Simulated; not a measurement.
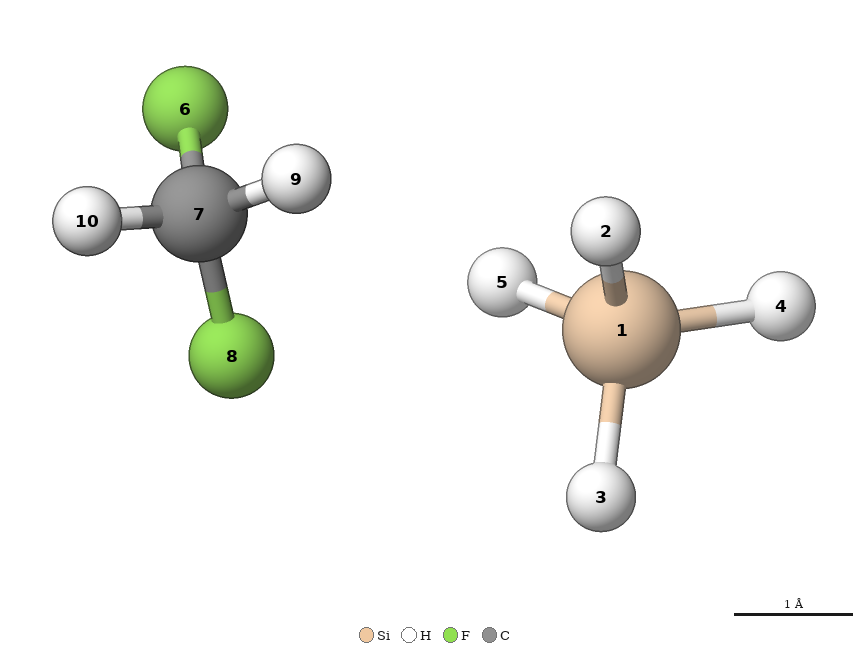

Figure made from data computed with an electronic-structure code.

Numbered structure. Geometry: a pair of rigid molecules at a changed separation.

Give these bond angles: F6–C7–F8, F6–C7–H9, F6–C7–H10, F8–C7–H9, F8–C7–H10.

```
    angle  degrees
 F6–C7–F8    108.5
 F6–C7–H9    108.9
F6–C7–H10    108.9
 F8–C7–H9    108.7
F8–C7–H10    108.6
```

Cost: the PBE-D4/def2-TZVPPD run behind this (10 atoms in its input) needed 3.2 s of wall time on 4 threads of Arm Neoverse N1. The host was shared, and the program was a development build.
